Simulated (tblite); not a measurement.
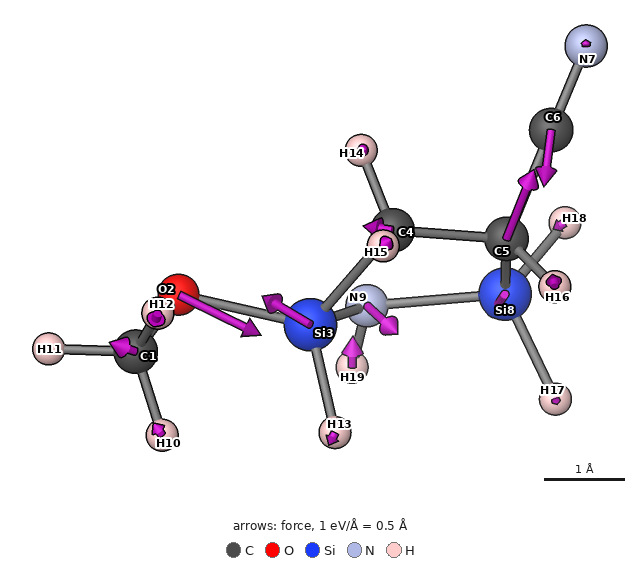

Starting geometry of C4H10N2OSi2 with the computed forces as purple arrows. Style: ball-and-stick. Shown from a free direction.

Computed with tblite 0.8.0, GFN2-xTB geometry optimisation, gas phase. 

What follows when this structure is relaxed?

Answer. It isn't relaxed: the largest force vector, on O2, is 2.34 eV/Å. The final displacements have little in common with the starting forces (cosine between the two patterns 0.18). The atom that moves furthest after the best rigid fit is H18 (1.18 Å). By element the largest moves are H 1.18 Å, N 0.78 Å, O 0.59 Å, Si 0.55 Å, C 0.34 Å. Among the contacts that change: O2–Si3 1.698 → 1.618 Å, C5–Si8 1.849 → 1.922 Å, Si8–N9 1.790 → 1.723 Å, C5–C6 1.476 → 1.425 Å. Among the angles between lasting bonds that change: C1–O2–Si3 107.6° → 128.0°, Si3–N9–Si8 100.1° → 117.9°, C5–Si8–N9 105.4° → 95.8°. Among other motions, torsion angles change about C5–Si8 by about 40°, C4–C5 by about 20°. The energy falls by 0.923 eV in 108 geometry steps. The run took 1.9 s on 1 thread of Arm Neoverse N1, with other jobs on the host.
